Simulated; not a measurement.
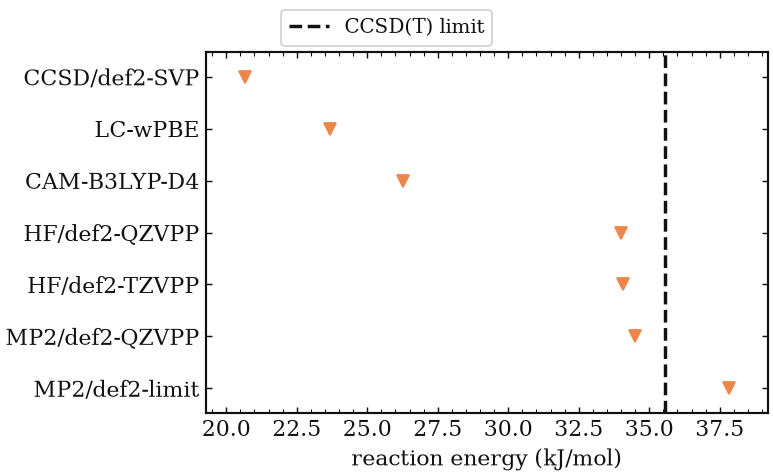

Electronic reaction energy of GeBrCl ([Cl][Ge][Br]) [singlet] + H₂O (O) → GeHOCl ([OH][Ge][Cl]) [singlet] + HBr (Br) (SMILES in brackets) at several levels (functionals in def2-TZVPP unless a basis is named), isolated molecules at PBE0-D4 triple-zeta geometries, minima by their frequencies, no zero-point or thermal terms. The line is frozen-core CCSD(T) at the basis limit (MP2 extrapolated from triple and quadruple zeta, plus CCSD(T) less MP2 in a smaller set). No dispersion term is added to LC-wPBE. The distance of CCSD/def2-SVP and MP2/def2-QZVPP to the limit includes basis error. The limit lies 7.8 kJ/mol from CCSD(T)/def2-TZVPP, so the line itself is uncertain by a part of that.

**What do zero-point energy and temperature add?**

Zero-point change −6.7 kJ/mol; at 298.15 K and 1 bar the CCSD(T) limit plus thermal terms gives an enthalpy of reaction of 27.2 and a free energy of 30.3 kJ/mol (harmonic PBE0-D4 modes, ideal gas).

**What range do the values span, the line included?**

From 20.6 kJ/mol (CCSD/def2-SVP) to 37.8 kJ/mol (MP2/def2-limit).

Caveats: no scalar relativity up to krypton; outer-core shells are correlated without core-valence functions, which makes the correlated values less sure.
